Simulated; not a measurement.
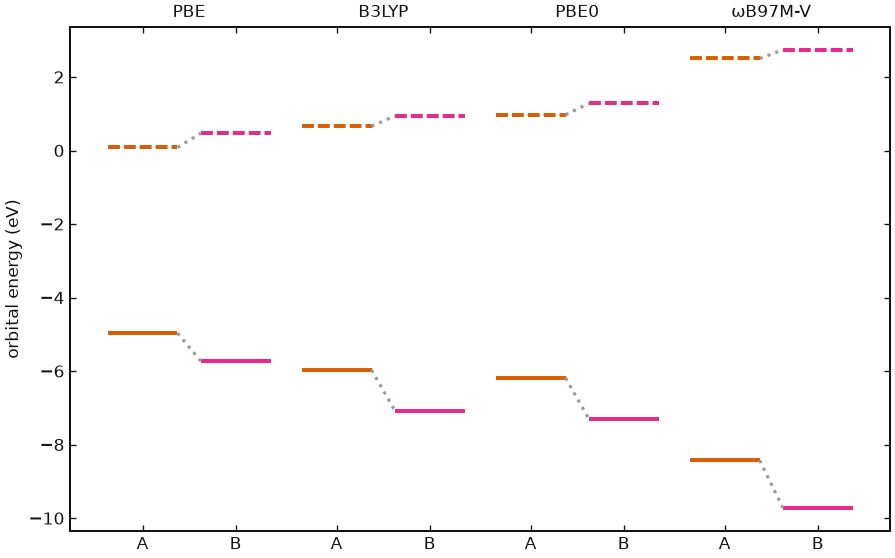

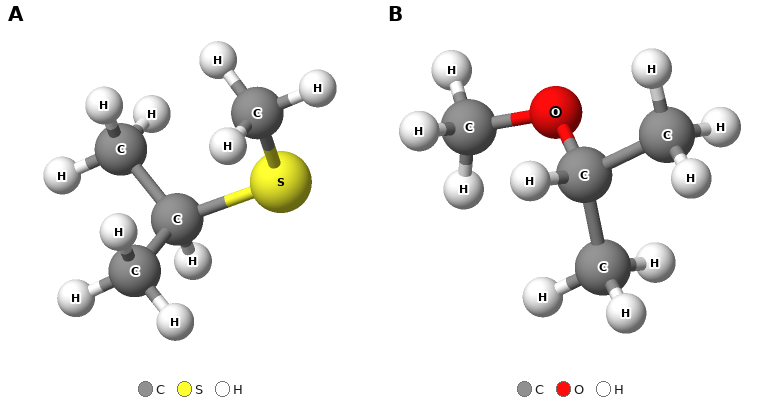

One change: A, C₄H₁₀S (SMILES CSC(C)C), becomes B, C₄H₁₀O (SMILES COC(C)C). CH₃S (bound through S) on C is replaced by CH₃O (bound through O). HOMO (solid) and LUMO (dashed) computed in def2-TZVPP at PBE0-D4/def2-TZVP geometries, both minima by their frequencies, gas phase. Empty levels above zero depend strongly on the basis.

### What does the change do to HOMO and LUMO?

PBE: the HOMO falls by 0.76 eV, the LUMO rises by 0.39 eV, and the separation goes from 5.05 to 6.20 eV. B3LYP: the HOMO falls by 1.11 eV, the LUMO rises by 0.28 eV, and the separation goes from 6.63 to 8.02 eV. PBE0: the HOMO falls by 1.11 eV, the LUMO rises by 0.31 eV, and the separation goes from 7.16 to 8.58 eV. ωB97M-V: the HOMO falls by 1.29 eV, the LUMO rises by 0.23 eV, and the separation goes from 10.93 to 12.45 eV.

### Do the functionals agree on the effect?

They agree on the direction for both levels; the HOMO shift lies between −1.29 and −0.76 eV and the LUMO shift between 0.23 and 0.39 eV, while the separations themselves differ by up to 6.3 eV between functionals.

Note: one conformer of each flexible molecule.
